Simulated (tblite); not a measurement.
Run report: C3H12BNSi2, geometry relaxation (part 1 of 2)

System: C3H12BNSi2.
Method: GFN2-xTB geometry optimisation, gas phase (tblite 0.8.0).

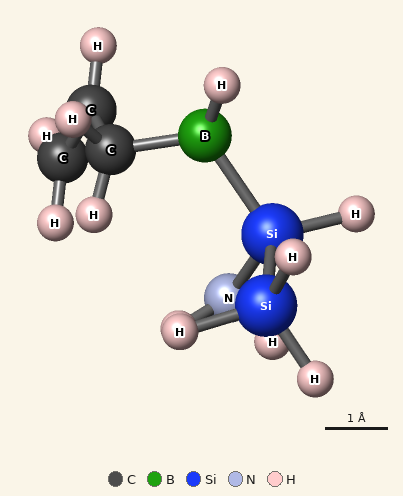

**Figure 1.** The input geometry (ball-and-stick view, seen at a tilt).

**The input**
```
{"job": {"kind": "relax", "xc": "GFN2-xTB", "basis": "xTB"}, "charge": 0, "multiplicity": 1}
C     -2.713200    -0.948600    -1.190500
C     -2.532900     0.122900    -0.424800
C     -1.392400     0.102300     0.565500
B     -0.402000     1.301900     0.239400
Si     1.316900     0.749900    -0.513200
N      1.018500    -0.737200    -1.491000
Si     2.735000     0.184700     1.102700
H     -2.013800    -1.775700    -1.047000
H     -3.499800    -1.033100    -1.920600
H     -3.210500     0.954900    -0.526800
H     -0.897700    -0.875100     0.531600
H     -1.809000     0.248200     1.582300
H     -0.421300     2.263300     0.966100
H      1.848200     1.778100    -1.408100
H      0.976600    -1.536500    -0.809600
H      1.852800    -0.875700    -2.090600
H      2.959600     1.291300     2.045500
H      2.181000    -0.967000     1.863800
H      3.994400    -0.239300     0.532800
```

The first line tells a small driver script what to run in tblite; the rest is the geometry in Å.

Machine: 1 CPU thread, shared host.

Launched with:
```bash
OMP_NUM_THREADS=1 python <driver script> task.json out
```

**What the program printed**
```
step      E/eV     max force
  0    -546.02329    2.497
  1    -546.23555    1.174
  2    -546.33871    1.093
  3    -546.38377    0.643
  4    -546.42252    0.549
  5    -546.46550    0.457
  6    -546.48484    0.399
  7    -546.50802    0.331
  8    -546.52196    0.290
  9    -546.53395    0.279
 10    -546.54497    0.247
 11    -546.55980    0.260
 12    -546.57337    0.258
 13    -546.58272    0.236
 14    -546.58979    0.242
 15    -546.59736    0.210
 16    -546.60546    0.257
 17    -546.61330    0.203
 18    -546.61988    0.184
 19    -546.62546    0.170
 20    -546.63074    0.189
 21    -546.63532    0.153
 22    -546.63892    0.138
 23    -546.64231    0.137
 24    -546.64627    0.175
 25    -546.65078    0.199
 26    -546.65523    0.135
 27    -546.65929    0.157
 28    -546.66312    0.154
 29    -546.66713    0.205
 30    -546.67100    0.165
 31    -546.67356    0.086
 32    -546.67489    0.114
 33    -546.67574    0.112
 34    -546.67663    0.089
 35    -546.67775    0.062
 36    -546.67841    0.053
 37    -546.67913    0.064
 38    -546.67983    0.065
 39    -546.68072    0.062
 40    -546.68153    0.058
 41    -546.68208    0.041
 42    -546.68237    0.038
 43    -546.68256    0.028
 44    -546.68277    0.031
 45    -546.68307    0.049
 46    -546.68349    0.057
 47    -546.68396    0.057
 48    -546.68440    0.053
 49    -546.68473    0.041
 50    -546.68502    0.046
 51    -546.68535    0.056
 52    -546.68573    0.051
 53    -546.68607    0.046
 54    -546.68636    0.048
 55    -546.68662    0.056
 56    -546.68687    0.043
 57    -546.68706    0.092
 58    -546.68726    0.028
 59    -546.68741    0.036
 60    -546.68754    0.049
 61    -546.68775    0.062
 62    -546.68797    0.052
 63    -546.68816    0.031
 64    -546.68830    0.028
 65    -546.68844    0.036
 66    -546.68859    0.040
 67    -546.68871    0.031
 68    -546.68879    0.026
 69    -546.68885    0.017
 70    -546.68889    0.024
 71    -546.68893    0.015
 72    -546.68898    0.020
 73    -546.68905    0.024
 74    -546.68911    0.019
 75    -546.68915    0.014
 76    -546.68918    0.013
 77    -546.68920    0.017
 78    -546.68924    0.020
 79    -546.68929    0.016
 80    -546.68933    0.012
 81    -546.68935    0.011
 82    -546.68938    0.013
 83    -546.68941    0.015
 84    -546.68944    0.014
 85    -546.68947    0.013
 86    -546.68950    0.012
 87    -546.68952    0.011
 88    -546.68954    0.014
 89    -546.68956    0.014
 90    -546.68959    0.012
 91    -546.68961    0.012
 92    -546.68963    0.010
```

**Trajectory as extended XYZ (Å, eV, eV/Å), 12 of the 93 frames kept, from step=0 to step=92**
```
19
Properties=species:S:1:pos:R:3:forces:R:3 step=0 energy=-546.02329
C    -2.7132   -0.9486   -1.1905    0.3820   0.0760   0.3780
C    -2.5329    0.1229   -0.4248    0.1610  -1.1850  -0.2900
C    -1.3924    0.1023    0.5655   -0.6030   0.9440   0.4430
B    -0.4020    1.3019    0.2394    0.7360  -0.1870   1.1260
Si    1.3169    0.7499   -0.5132   -1.9240   0.1430  -1.5850
N     1.0185   -0.7372   -1.4910    1.2930  -0.0500   0.9150
Si    2.7350    0.1847    1.1027    0.5220  -0.1920   1.3910
H    -2.0138   -1.7757   -1.0470   -0.5240   0.1590  -0.4230
H    -3.4998   -1.0331   -1.9206    0.0840  -0.0640   0.0040
H    -3.2105    0.9549   -0.5268    0.2290   0.2590   0.3040
H    -0.8977   -0.8751    0.5316   -0.2630   0.2440  -0.0470
H    -1.8090    0.2482    1.5823    0.0220  -0.2010  -0.3430
H    -0.4213    2.2633    0.9661   -0.3330  -0.2710  -0.6930
H     1.8482    1.7781   -1.4081    0.3360  -0.0180  -0.3080
H     0.9766   -1.5365   -0.8096    0.0460   0.7810  -1.2140
H     1.8528   -0.8757   -2.0906   -0.9080  -0.2830   0.4040
H     2.9596    1.2913    2.0455    0.0850  -0.2110  -0.0210
H     2.1810   -0.9670    1.8638    0.2160   0.2150  -0.0650
H     3.9944   -0.2393    0.5328    0.4430  -0.1600   0.0220
19
Properties=species:S:1:pos:R:3:forces:R:3 step=8 energy=-546.52196
C    -2.7085   -0.9684   -1.1961    0.0070   0.2350   0.1050
C    -2.5249    0.0844   -0.4131    0.0550  -0.1390  -0.0380
C    -1.4383    0.1325    0.6263    0.1170  -0.0390  -0.0350
B    -0.3649    1.2760    0.3718   -0.0020  -0.0100  -0.2130
Si    1.2712    0.7987   -0.5720   -0.1630  -0.0970  -0.1060
N     1.1129   -0.7036   -1.4734    0.0050   0.1280  -0.0270
Si    2.7457    0.2124    1.1215    0.1510  -0.0390   0.2170
H    -2.0653   -1.8324   -1.1351   -0.0250   0.0400   0.0200
H    -3.4947   -1.0312   -1.9287   -0.0290   0.1180  -0.0100
H    -3.1562    0.9636   -0.4723   -0.0180  -0.1170  -0.0570
H    -0.9446   -0.8392    0.5619   -0.0160  -0.0690   0.2810
H    -1.9037    0.2331    1.6134   -0.0500  -0.0370  -0.0840
H    -0.4906    2.3188    0.9038   -0.0560  -0.0600  -0.0510
H     1.9167    1.7538   -1.5059   -0.0680  -0.1780   0.0250
H     0.9455   -1.5282   -0.9136   -0.0830   0.0680  -0.0800
H     1.8242   -0.9377   -2.1480   -0.0080   0.0830  -0.0370
H     3.0057    1.2710    2.0946    0.0670  -0.0140   0.0530
H     2.2298   -0.9439    1.8839    0.0460   0.1100  -0.0240
H     4.0300   -0.2506    0.5887    0.0720   0.0180   0.0600
19
Properties=species:S:1:pos:R:3:forces:R:3 step=17 energy=-546.61330
C    -2.7043   -0.9624   -1.2190   -0.0010   0.1730   0.1070
C    -2.4914    0.0563   -0.4049   -0.0110  -0.0820   0.1280
C    -1.4447    0.0900    0.6732    0.0970   0.0310   0.0630
B    -0.3877    1.2251    0.3463    0.1480   0.0190  -0.0930
Si    1.2824    0.7674   -0.5533   -0.0090  -0.0300  -0.0590
N     1.1074   -0.6676   -1.5320   -0.0210   0.0050   0.0070
Si    2.8024    0.2535    1.1585    0.0840  -0.1090   0.1360
H    -2.0987   -1.8534   -1.1798   -0.0730   0.0220  -0.0680
H    -3.5070   -0.9272   -1.9358    0.0740  -0.1140  -0.0880
H    -3.1208    0.9377   -0.4561    0.0540  -0.0320  -0.0310
H    -0.9602   -0.8867    0.7430   -0.1420  -0.0690  -0.0510
H    -1.9634    0.2734    1.6188   -0.0100   0.0090   0.0230
H    -0.5696    2.2954    0.7936   -0.0440   0.0410  -0.0460
H     1.9156    1.6550   -1.5558   -0.0540   0.0450   0.1320
H     0.8414   -1.5107   -1.0497   -0.0700  -0.0560  -0.0700
H     1.8218   -0.8907   -2.2061    0.0030   0.0060   0.0270
H     3.0920    1.2762    2.1727   -0.0330  -0.0180  -0.1000
H     2.2690   -0.8973    1.9229    0.0550   0.1020  -0.0380
H     4.1060   -0.2248    0.6709   -0.0470   0.0570   0.0220
19
Properties=species:S:1:pos:R:3:forces:R:3 step=25 energy=-546.65078
C    -2.6965   -0.9454   -1.2151    0.0380   0.0960   0.0000
C    -2.4803    0.0508   -0.3733   -0.0400  -0.0620  -0.0230
C    -1.4426    0.0646    0.7135   -0.0380  -0.0120   0.0230
B    -0.3833    1.1814    0.3335    0.0350  -0.0640  -0.0600
Si    1.2988    0.7151   -0.5253   -0.0380   0.0250  -0.0510
N     1.0892   -0.6661   -1.5676    0.0400   0.0360  -0.0180
Si    2.8392    0.2544    1.1780    0.0800  -0.1150   0.1420
H    -2.1266   -1.8579   -1.2102    0.0910  -0.0160   0.1170
H    -3.4623   -0.8962   -1.9690   -0.0610   0.0660  -0.0240
H    -3.0831    0.9471   -0.4372   -0.0210   0.0200  -0.0160
H    -1.0341   -0.9427    0.8138    0.0720   0.0300  -0.0370
H    -1.9457    0.3133    1.6506   -0.0900  -0.0320   0.0570
H    -0.6199    2.2840    0.6639   -0.0270  -0.0120  -0.0250
H     1.8950    1.6643   -1.4940   -0.0040  -0.0110   0.0730
H     0.7341   -1.5262   -1.1815   -0.0300   0.0410  -0.0070
H     1.8264   -0.8762   -2.2197    0.0250  -0.0680  -0.0190
H     3.1137    1.3106    2.1650   -0.0590  -0.0350  -0.1100
H     2.3050   -0.8764    1.9734    0.1210   0.1010  -0.0510
H     4.1634   -0.1892    0.7090   -0.0940   0.0130   0.0280
19
Properties=species:S:1:pos:R:3:forces:R:3 step=33 energy=-546.67574
C    -2.6776   -0.9182   -1.2173   -0.0150   0.0040   0.0520
C    -2.4877    0.0587   -0.3493    0.0170   0.0340  -0.0390
C    -1.4641    0.0452    0.7494    0.0110  -0.0110  -0.0140
B    -0.4015    1.1363    0.3156    0.0200  -0.0330  -0.0160
Si    1.3024    0.6696   -0.5077   -0.0380   0.0430  -0.0270
N     1.1060   -0.6640   -1.6085    0.0260   0.0920  -0.0480
Si    2.8589    0.2370    1.1854    0.0440  -0.0660   0.0790
H    -2.1144   -1.8342   -1.1697    0.0270  -0.0440  -0.0380
H    -3.4229   -0.8518   -1.9910    0.0030  -0.0190  -0.0160
H    -3.0732    0.9639   -0.4261   -0.0380   0.0530   0.0280
H    -1.0592   -0.9634    0.8423   -0.0080  -0.0270   0.0210
H    -1.9689    0.2986    1.6856    0.0030  -0.0010   0.0020
H    -0.6641    2.2562    0.5464   -0.0250   0.0350   0.0230
H     1.8934    1.6881   -1.4045    0.0190  -0.0390  -0.0210
H     0.6378   -1.4927   -1.2874   -0.0600  -0.0680   0.0190
H     1.8519   -0.9223   -2.2337    0.0320   0.0110   0.0520
H     3.0884    1.3538    2.1099   -0.0190  -0.0070  -0.0360
H     2.3911   -0.8733    2.0365    0.0470   0.0320  -0.0130
H     4.1939   -0.1782    0.7316   -0.0460   0.0100  -0.0080
19
Properties=species:S:1:pos:R:3:forces:R:3 step=42 energy=-546.68237
C    -2.6745   -0.9116   -1.2162   -0.0050  -0.0030   0.0110
C    -2.4887    0.0666   -0.3484   -0.0020  -0.0050   0.0070
C    -1.4667    0.0398    0.7526    0.0020   0.0000   0.0080
B    -0.4076    1.1316    0.3117   -0.0110   0.0080   0.0150
Si    1.2987    0.6681   -0.5058   -0.0170   0.0120  -0.0010
N     1.0998   -0.6492   -1.6263    0.0100  -0.0320   0.0180
Si    2.8552    0.2215    1.1895    0.0180  -0.0070   0.0120
H    -2.1021   -1.8237   -1.1700    0.0020  -0.0030  -0.0240
H    -3.4160   -0.8552   -1.9948   -0.0010   0.0110   0.0020
H    -3.0764    0.9732   -0.4101   -0.0180  -0.0100  -0.0170
H    -1.0742   -0.9739    0.8479    0.0210   0.0030  -0.0080
H    -1.9708    0.2945    1.6888    0.0030   0.0140   0.0000
H    -0.6858    2.2512    0.5373    0.0110  -0.0090   0.0020
H     1.9158    1.6696   -1.4047    0.0020  -0.0030   0.0130
H     0.6040   -1.4709   -1.3201   -0.0180   0.0170  -0.0210
H     1.8864   -0.9303   -2.1890    0.0140  -0.0160   0.0070
H     3.0686    1.3683    2.0783    0.0060  -0.0070   0.0040
H     2.4376   -0.8828    2.0695   -0.0030   0.0190  -0.0130
H     4.1870   -0.1777    0.7174   -0.0130   0.0100  -0.0130
```

The GFN2-xTB geometry optimisation behind this (19 atoms in its input) took 1.3 s (wall time) on one thread of Arm Neoverse N1, with a peak memory of 0.18 GiB. The machine was shared with other jobs, which can slow a run.
